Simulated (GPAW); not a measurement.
## 1T-SnO2 monolayer in an electric field

Wanted: the out-of-plane polarisability of 1T-SnO2 monolayer.

Program: GPAW 26.7.0. Level of theory: GPAW, PAW setups; layer in a repeated cell with vacuum, relaxation of atoms and in-plane cell, in the first sound run; inputs show where later runs differ. Results are calculated unless marked as measured.

### 1. Starting point

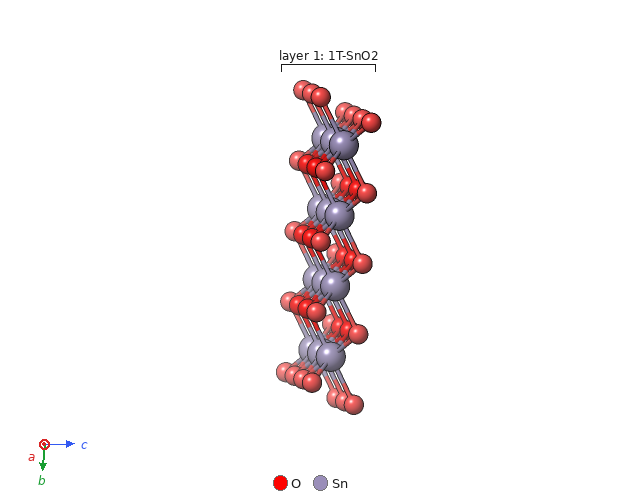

The starting structure, seen from the side, with the c axis across the page (oxygen red, tin purple). 2×3×1 cells are drawn. Some periodic images of atoms are drawn too.

The cell holds 3 atoms: 2 O and 1 Sn. Its edges and angles: a = 3.220 Å, b = 3.220 Å, c = 15.789 Å, α = 90.0°, β = 90.0°, γ = 120.0°. Vacuum lies along c.

As a file:

```cif
data_structure
_symmetry_space_group_name_H-M 'P 1'
_symmetry_Int_Tables_number 1
_cell_length_a 3.2200
_cell_length_b 3.2200
_cell_length_c 15.7889
_cell_angle_alpha 90.000
_cell_angle_beta 90.000
_cell_angle_gamma 120.000
_cell_volume 141.77
loop_
_atom_site_label
_atom_site_type_symbol
_atom_site_fract_x
_atom_site_fract_y
_atom_site_fract_z
_atom_site_occupancy
O1 O 0.66667 0.33333 0.44335 1
Sn2 Sn 0.00000 0.00000 0.50000 1
O3 O 0.33333 0.66667 0.55665 1
```

### 2. Relaxing the atoms

The atoms are relaxed first, since the surface dipole, and with it the work function, follows the positions of the outer layers.

run.py

```python
import json
import numpy as np
from ase import Atoms
from ase.filters import FrechetCellFilter
from ase.optimize import BFGS
from gpaw import GPAW, PW

slab = Atoms(
    ['O', 'Sn', 'O'],
    positions=[
        [1.61000, 0.92953, 7.00000],
        [0.00000, 0.00000, 7.89443],
        [-0.00000, 1.85907, 8.78885]],
    cell=[[3.22, 0.0, 0.0], [-1.61, 2.7886, 0.0], [0.0, 0.0, 15.7889]],
    pbc=[True, True, True])

slab.calc = GPAW(mode=PW(600), xc='PBE', kpts={'size': (12, 12, 1), 'gamma': True},
                 occupations={'name': 'fermi-dirac', 'width': 0.05}, nbands='200%',
                 convergence={'density': 1e-05}, maxiter=200,
                 symmetry={'tolerance': 1e-3}, txt='slab.txt')
result = {}
# The in-plane cell is free; stress needs a cell that repeats along all three vectors
path = []
opt = BFGS(FrechetCellFilter(slab, mask=[1, 1, 0, 0, 0, 1]), maxstep=0.2)
opt.attach(lambda: path.append((slab.get_potential_energy(), slab.positions.tolist(), slab.get_forces().tolist())))
result['relaxed'] = bool(opt.run(fmax=0.02, steps=45))
result['path'] = path
result['cell'] = slab.cell.tolist()
print('in-plane lattice', slab.cell.cellpar().round(4)[[0, 1, 5]])
energy = slab.get_potential_energy()
fermi = slab.calc.get_fermi_level()
v = slab.calc.get_electrostatic_potential().mean((0, 1)) - fermi
n = slab.calc.get_pseudo_density().mean((0, 1))
L = slab.cell[2, 2]
z = np.arange(len(v)) * L / len(v)
low, high = slab.positions[:, 2].min(), slab.positions[:, 2].max()
below, above = np.interp([low - 4.8, high + 4.8], z, v)
slopes = [np.interp(x, z, np.gradient(v, z)) for x in (low - 4.8, high + 4.8)]
eps = np.array([[slab.calc.get_eigenvalues(k, s) for k in range(len(slab.calc.get_ibz_k_points()))]
                for s in range(slab.calc.get_number_of_spins())]) - fermi
top, bottom = eps[eps < 0].max(), eps[eps > 0].min()
dipole = slab.get_dipole_moment()[2]
print(f'energy {energy:.4f} eV, Fermi level {fermi:.4f} eV, dipole {dipole:.5f} e A')
print(f'potential 4.8 A off the faces, from the Fermi level: lower {below:.4f} eV, upper {above:.4f} eV')
print(f'slope of the potential there: lower {slopes[0]:.5f}, upper {slopes[1]:.5f} eV/A')
print(f'nearest levels on the mesh: {top:.4f} and {bottom:.4f} eV')
print('magnetic moment', round(slab.get_magnetic_moment(), 3))
result.update(energy=energy, fermi=fermi, dipole=dipole, below=below, above=above, slopes=slopes, edges=[top, bottom],
              z=z.tolist(), v=v.tolist(), n=n.tolist(), positions=slab.positions.tolist(),
              forces=slab.get_forces(apply_constraint=False).tolist(), moments=slab.get_magnetic_moments().tolist())
json.dump(result, open('result.json', 'w'))
```

The run is started by

```sh
> OMP_NUM_THREADS=1 OPENBLAS_NUM_THREADS=1 python run.py
```

Output:

```text
Step          Energy          fmax
BFGS:    0      -18.618296        1.632812
BFGS:    1      -18.695784        1.204597
BFGS:    2      -18.791323        0.421748
BFGS:    3      -18.799221        0.480910
BFGS:    4      -18.801132        0.417660
BFGS:    5      -18.795593        0.229851
BFGS:    6      -18.788913        0.053124
BFGS:    7      -18.788802        0.005063
in-plane lattice [  3.1808   3.1808 120.    ]
energy -18.7888 eV, Fermi level -3.5699 eV, dipole -0.00038 e A
potential 4.8 A off the faces, from the Fermi level: lower 7.1701 eV, upper 7.1723 eV
slope of the potential there: lower -0.00129, upper 0.00022 eV/A
nearest levels on the mesh: -1.2890 and 1.5987 eV
magnetic moment 0.0
```

The job ended after 3.5 min (1 thread of Arm Neoverse V2, shared host; peak memory 0.34 GiB).

Numbers from this step:

```yaml
dipole_along_the_normal: -3.83e-4 e·Å
levels_nearest_the_fermi_level_on_the_mesh: -1.289, 1.599 eV from the Fermi level
```

The electrostatic potential energy of an electron (without an applied field's), less the Fermi level, planar mean by z:

```csv
z (Å),"electrostatic potential energy of an electron (without an applied field's), less the Fermi level, planar mean (eV)"
0,7.17
1,7.17
2,7.17
3,7.17
4,7.17
5,7.13
6,6.02
7,-10.5
8,-21.3
9,-8.64
10,6.65
11,7.16
12,7.17
13,7.17
14,7.17
15,7.17
```

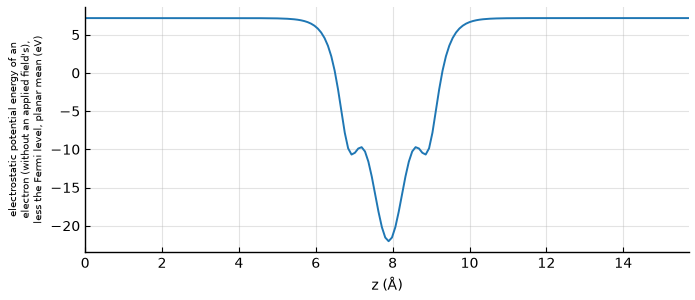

Electrostatic potential energy of an electron (without an applied field's), less the Fermi level, planar mean, plotted against z.

Pseudo valence density, planar mean against z:

```
z (Å)  pseudo valence density, planar mean (e/Å³)
    4                                      7.3e-5
    5                                     0.00230
    6                                      0.0884
    7                                       0.873
    8                                        1.54
    9                                       0.833
   10                                      0.0380
   11                                     0.00109
   12                                      3.5e-5
```

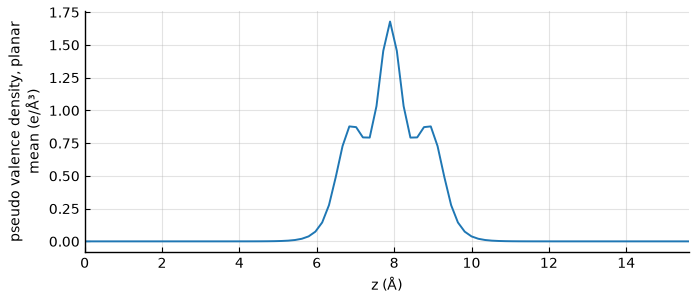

Pseudo valence density, planar mean against z.

The relaxation lowered the energy of the cell by 0.171 eV (energies extrapolated to zero smearing; the optimiser's log prints free energies). The largest force left on a free atom is 0.0051 eV/Å.

### 3. The slab's potential

The work function is the vacuum plateau of the electrostatic potential less the Fermi level; a dipole layer lets the two faces have plateaus of their own.

This step: GPAW, PAW setups; slab in vacuum (GPAW 26.7.0).

The cell differs from the one that the last finished run ended in (c 15.789 → 16.058 Å).

run.py: that of step 2 with these lines changed.

```diff
@@ -3,4 +3,2 @@
 from ase import Atoms
-from ase.filters import FrechetCellFilter
-from ase.optimize import BFGS
 from gpaw import GPAW, PW
@@ -10,21 +8,14 @@
     positions=[
-        [1.61000, 0.92953, 7.00000],
-        [0.00000, 0.00000, 7.89443],
-        [-0.00000, 1.85907, 8.78885]],
-    cell=[[3.22, 0.0, 0.0], [-1.61, 2.7886, 0.0], [0.0, 0.0, 15.7889]],
-    pbc=[True, True, True])
+        [1.59039, 0.91821, 7.00000],
+        [-0.00000, 0.00000, 8.02877],
+        [-0.00000, 1.83642, 9.05754]],
+    cell=[[3.18077, -0.0, 0.0], [-1.59039, 2.75463, 0.0], [0.0, 0.0, 16.0575]],
+    pbc=[True, True, False])
 
-slab.calc = GPAW(mode=PW(600), xc='PBE', kpts={'size': (12, 12, 1), 'gamma': True},
+slab.calc = GPAW(mode=PW(500), xc='PBE', kpts={'size': (12, 12, 1), 'gamma': True},
                  occupations={'name': 'fermi-dirac', 'width': 0.05}, nbands='200%',
                  convergence={'density': 1e-05}, maxiter=200,
+                 poissonsolver={'dipolelayer': 'xy'},
                  symmetry={'tolerance': 1e-3}, txt='slab.txt')
 result = {}
-# The in-plane cell is free; stress needs a cell that repeats along all three vectors
-path = []
-opt = BFGS(FrechetCellFilter(slab, mask=[1, 1, 0, 0, 0, 1]), maxstep=0.2)
-opt.attach(lambda: path.append((slab.get_potential_energy(), slab.positions.tolist(), slab.get_forces().tolist())))
-result['relaxed'] = bool(opt.run(fmax=0.02, steps=45))
-result['path'] = path
-result['cell'] = slab.cell.tolist()
-print('in-plane lattice', slab.cell.cellpar().round(4)[[0, 1, 5]])
 energy = slab.get_potential_energy()
```

Output:

```text
energy -18.0821 eV, Fermi level -3.7869 eV, dipole 0.00030 e A
potential 4.8 A off the faces, from the Fermi level: lower 7.3341 eV, upper 7.3268 eV
slope of the potential there: lower -0.00116, upper 0.00116 eV/A
nearest levels on the mesh: -1.1198 and 1.7454 eV
magnetic moment 0.0
```

Elapsed: 28 s, on 1 thread; peak memory 0.2 GiB.

Numbers from this step:

| Item | Value |
| --- | --- |
| dipole along the normal | 3.01e-4 e·Å |
| levels nearest the Fermi level on the mesh | -1.120, 1.745 eV from the Fermi level |
| upper work function | 7.327 eV |
| lower work function | 7.334 eV |
| upper ionisation energy | 8.447 eV |

Table of electrostatic potential energy of an electron (without an applied field's), less the Fermi level, planar mean by z:

```
z (Å)  electrostatic potential energy of an electron (without an applied field's), less the Fermi level, planar mean (eV)
    0                                                                                                                7.33
    2                                                                                                                7.33
    4                                                                                                                7.33
    6                                                                                                                6.63
    8                                                                                                               -21.7
   10                                                                                                                6.46
   12                                                                                                                7.32
   14                                                                                                                7.33
```

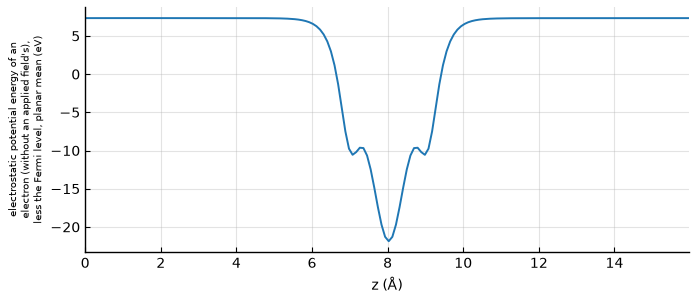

Electrostatic potential energy of an electron (without an applied field's), less the Fermi level, planar mean, plotted against z.

The pseudo valence density, planar mean oscillates, so the rows of the table below give means over windows of 2 Å about each position, cut where the curve ends. Its maxima inside the range that stand out by 2 % of the span (Å: e/Å³): 7.1: 0.890, 8.0: 1.68, 9.0: 0.890. Its minima: 7.5: 0.776, 8.6: 0.776.

Pseudo valence density, planar mean against z; means over each step:

| z (Å) | pseudo valence density, planar mean (e/Å³) |
| --- | --- |
| 2 | 0 |
| 4 | 2.1e-4 |
| 6 | 0.207 |
| 8 | 1.05 |
| 10 | 0.231 |
| 12 | 2.7e-4 |
| 14 | 0 |

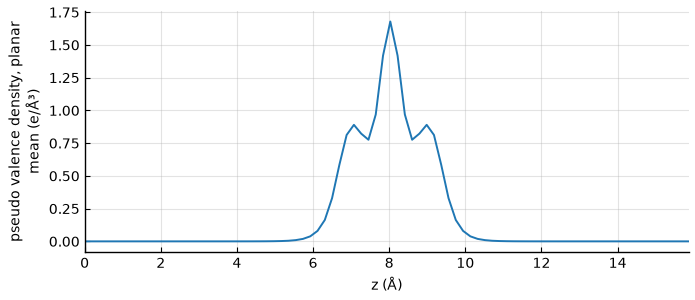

Pseudo valence density, planar mean, plotted against z.

Force by atom:

| atom | x (eV/Å) | y (eV/Å) | z (eV/Å) | size |
| --- | --- | --- | --- | --- |
| O1 | 0.0000 | 0.0000 | 0.0940 | 0.0940 |
| Sn2 | 0.0000 | 0.0000 | 0.0000 | 0.0000 |
| O3 | 0.0000 | 0.0000 | -0.0940 | 0.0940 |

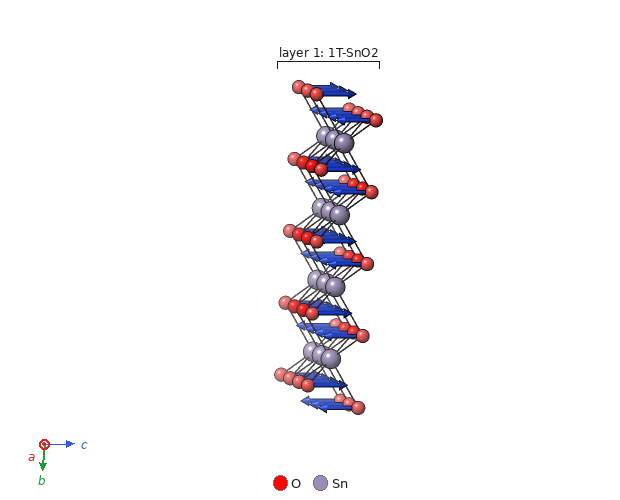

Force as arrows, the longest 0.0940 eV/Å. 2×3×1 cells are drawn. Some periodic images of atoms are drawn too.

The layer is gapped, so the Fermi level lies somewhere inside the gap, set by smearing and numerics, and these work functions are no property of the material; the band edges below the vacuum level are. The potential is flat to 0.001 eV/Å where it is read, so the vacuum is wide enough.

### 4. Field on

A uniform field along the normal polarises the slab; the atoms stay fixed, so this is the electronic response alone.

run.py: that of step 3 with these lines changed.

```diff
@@ -4,2 +4,3 @@
 from gpaw import GPAW, PW
+from gpaw.external import ConstantElectricField
 
@@ -18,2 +19,3 @@
                  poissonsolver={'dipolelayer': 'xy'},
+                 external=ConstantElectricField(-0.2, [0, 0, 1]),
                  symmetry={'tolerance': 1e-3}, txt='slab.txt')
```

Output:

```text
energy -18.0851 eV, Fermi level -3.7910 eV, dipole -0.02913 e A
potential 4.8 A off the faces, from the Fermi level: lower 7.0341 eV, upper 7.6358 eV
slope of the potential there: lower -0.00119, upper 0.00119 eV/A
nearest levels on the mesh: -1.1160 and 1.7476 eV
magnetic moment 0.0
```

Run time: 95 s. Hardware: 1 thread; peak memory 0.35 GiB.

Numbers from this step:

```
dipole along the normal                                         : -0.02913 e·Å
levels nearest the Fermi level on the mesh                      : -1.116, 1.748 eV from the Fermi level
potential below the slab, the applied field's own ramp left out : 7.034 eV from the Fermi level
potential above the slab, the applied field's own ramp left out : 7.636 eV from the Fermi level
```

Electrostatic potential energy of an electron (without an applied field's), less the Fermi level, planar mean against z:

| z (Å) | electrostatic potential energy of an electron (without an applied field's), less the Fermi level, planar mean (eV) |
| --- | --- |
| 0 | 7.34 |
| 1 | 7.03 |
| 2 | 7.03 |
| 3 | 7.03 |
| 4 | 7.03 |
| 5 | 7.01 |
| 6 | 6.35 |
| 7 | -10.1 |
| 8 | -21.7 |
| 9 | -10.3 |
| 10 | 6.74 |
| 11 | 7.60 |
| 12 | 7.63 |
| 13 | 7.64 |
| 14 | 7.64 |
| 15 | 7.64 |

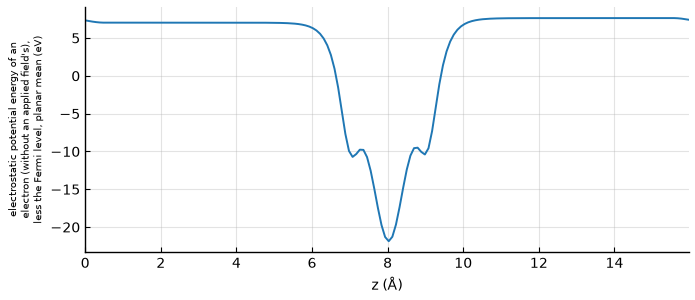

Electrostatic potential energy of an electron (without an applied field's), less the Fermi level, planar mean, plotted against z.

Force by atom:

```csv
atom,x (eV/Å),y (eV/Å),z (eV/Å),size
O1,0.000,0.000,0.168,0.168
Sn2,0.000,0.000,-0.149,0.149
O3,0.000,0.000,-0.018,0.018
```

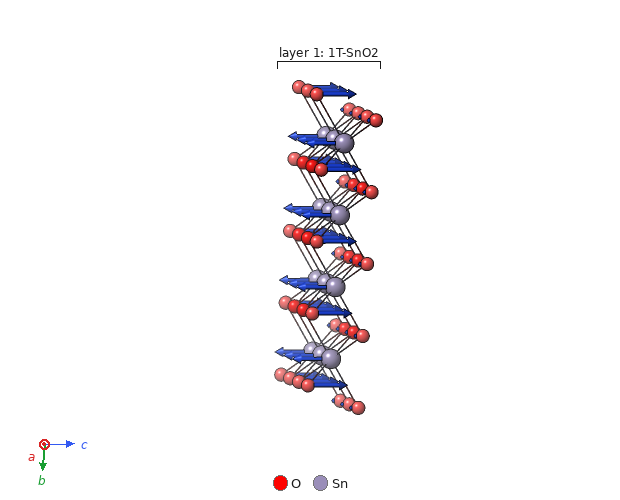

Force as arrows, the longest 0.168 eV/Å. 2×3×1 cells are drawn. Some periodic images of atoms are drawn too.

The dipole is now -0.0291 e Å, against 3.0e-4 in the run without a field.

### 5. In a field

run.py: that of step 4 with these lines changed.

```diff
@@ -19,3 +19,3 @@
                  poissonsolver={'dipolelayer': 'xy'},
-                 external=ConstantElectricField(-0.2, [0, 0, 1]),
+                 external=ConstantElectricField(-0.1, [0, 0, 1]),
                  symmetry={'tolerance': 1e-3}, txt='slab.txt')
```

Output:

```text
energy -18.0829 eV, Fermi level -3.7918 eV, dipole -0.01457 e A
potential 4.8 A off the faces, from the Fermi level: lower 7.1851 eV, upper 7.4859 eV
slope of the potential there: lower -0.00119, upper 0.00119 eV/A
nearest levels on the mesh: -1.1152 and 1.7497 eV
magnetic moment 0.0
```

Elapsed: 95 s, on 1 thread; peak memory 0.35 GiB.

Numbers from this step:

```
dipole along the normal                                         : -0.01457 e·Å
levels nearest the Fermi level on the mesh                      : -1.115, 1.750 eV from the Fermi level
potential below the slab, the applied field's own ramp left out : 7.185 eV from the Fermi level
potential above the slab, the applied field's own ramp left out : 7.486 eV from the Fermi level
```

The electrostatic potential energy of an electron (without an applied field's), less the Fermi level, planar mean by z:

```csv
z (Å),"electrostatic potential energy of an electron (without an applied field's), less the Fermi level, planar mean (eV)"
0,7.34
1,7.19
2,7.19
3,7.18
4,7.18
5,7.16
6,6.49
7,-10.0
8,-21.7
9,-10.3
10,6.60
11,7.46
12,7.48
13,7.49
14,7.49
15,7.49
```

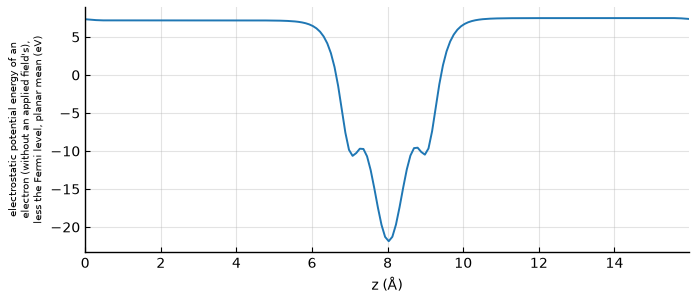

Electrostatic potential energy of an electron (without an applied field's), less the Fermi level, planar mean, plotted against z.

Force by atom:

```csv
atom,x (eV/Å),y (eV/Å),z (eV/Å),size
O1,0.000,0.000,0.131,0.131
Sn2,0.000,0.000,-0.075,0.075
O3,0.000,0.000,-0.056,0.056
```

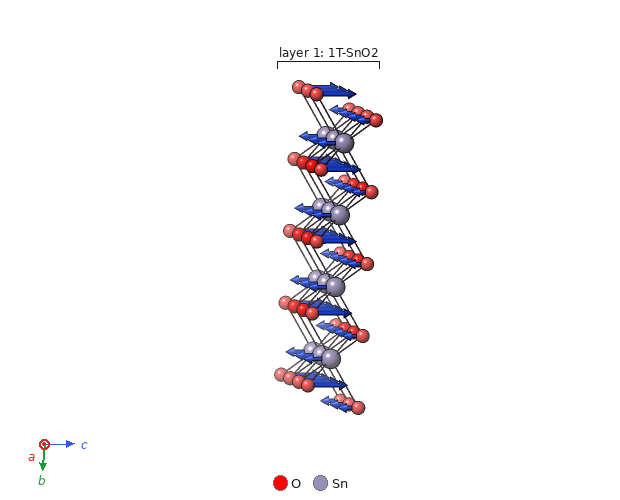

Force as arrows, the longest 0.131 eV/Å. 2×3×1 cells are drawn. Some periodic images of atoms are drawn too.

The dipole is now -0.0146 e Å, against 3.0e-4 in the run without a field.

### 6. In a field

run.py: that of step 5 with these lines changed.

```diff
@@ -19,3 +19,3 @@
                  poissonsolver={'dipolelayer': 'xy'},
-                 external=ConstantElectricField(-0.1, [0, 0, 1]),
+                 external=ConstantElectricField(-0.05, [0, 0, 1]),
                  symmetry={'tolerance': 1e-3}, txt='slab.txt')
```

Output:

```text
energy -18.0823 eV, Fermi level -3.7919 eV, dipole -0.00728 e A
potential 4.8 A off the faces, from the Fermi level: lower 7.2604 eV, upper 7.4108 eV
slope of the potential there: lower -0.00119, upper 0.00119 eV/A
nearest levels on the mesh: -1.1150 and 1.7502 eV
magnetic moment 0.0
```

Elapsed: 94 s, on 1 thread; peak memory 0.35 GiB.

The electrostatic potential energy of an electron (without an applied field's), less the Fermi level, planar mean by z:

| z (Å) | electrostatic potential energy of an electron (without an applied field's), less the Fermi level, planar mean (eV) |
| --- | --- |
| 0 | 7.34 |
| 2 | 7.26 |
| 4 | 7.26 |
| 6 | 6.56 |
| 8 | -21.7 |
| 10 | 6.53 |
| 12 | 7.41 |
| 14 | 7.41 |

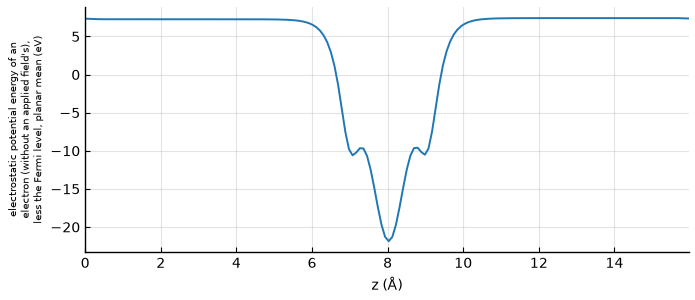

Electrostatic potential energy of an electron (without an applied field's), less the Fermi level, planar mean, plotted against z.

### 7. In a field

run.py: that of step 6 with these lines changed.

```diff
@@ -19,3 +19,3 @@
                  poissonsolver={'dipolelayer': 'xy'},
-                 external=ConstantElectricField(-0.05, [0, 0, 1]),
+                 external=ConstantElectricField(0.05, [0, 0, 1]),
                  symmetry={'tolerance': 1e-3}, txt='slab.txt')
```

Output:

```text
energy -18.0823 eV, Fermi level -3.7919 eV, dipole 0.00728 e A
potential 4.8 A off the faces, from the Fermi level: lower 7.4108 eV, upper 7.2604 eV
slope of the potential there: lower -0.00119, upper 0.00119 eV/A
nearest levels on the mesh: -1.1150 and 1.7501 eV
magnetic moment 0.0
```

Elapsed: 94 s, on 1 thread; peak memory 0.35 GiB.

(Continued in part 2 of 2.)

[Logs are printed without paths, hosts, clocks, repeated set-up lines and the standing remarks that a program may print on its own settings, such as how far it seeks lower states.]

[Hosts, paths, dates, database ids (printed as entryN), source tags and the programs' standing remarks are cut or masked in the printed files.]
